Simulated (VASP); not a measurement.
# Nitrogen on Rh(100): states site by site

One nitrogen atom for every 4 surface atoms of Rh(100), relaxed over three sites of a slab four layers thick. An RPBE calculation by VASP (a plane-wave cutoff of 440 eV and 4 × 4 × 1 k-points). The lines show the states on the nitrogen atom, the grey areas the mean over the Rh atoms of the surface layer.

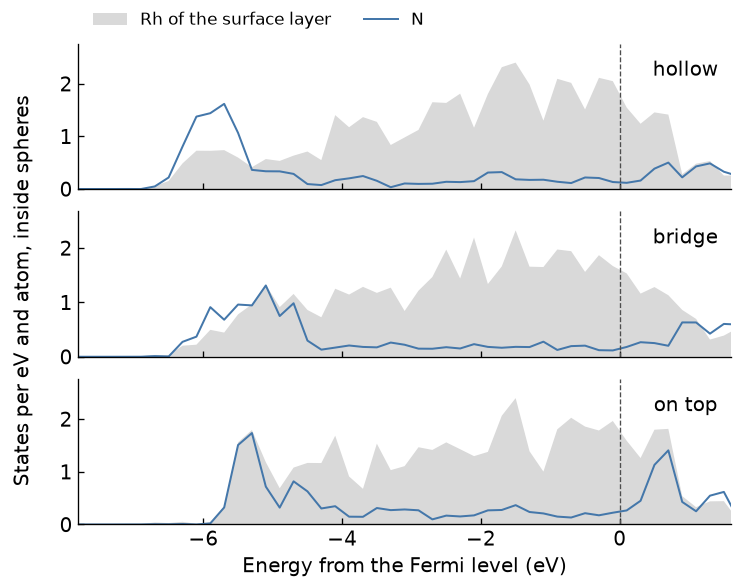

| site | energy above the lowest (eV) | shortest N–Rh distance (Å) | centre of the N states from −8 to 0 eV (eV) |
| --- | --- | --- | --- |
| hollow | 0.00 | 2.04 | −4.6 |
| bridge | 0.52 | 1.81 | −4.3 |
| on top | 1.71 | 1.66 | −3.9 |

Of these sites the hollow site has the lowest energy, 0.52 eV below the next, bridge. The centre of the nitrogen states between −8 and 0 eV moves from −4.6 eV (hollow) to −3.9 eV (on top).

Measured cost of the runs behind these results (VASP, SCF, RPBE, Rh16N, 17 atoms, k-mesh 4×4×1, cutoff 440 eV): 3 runs, 50 s to 1.9 min each, on 4 MPI ranks of Intel Xeon 6975P-C (Granite Rapids), shared host.
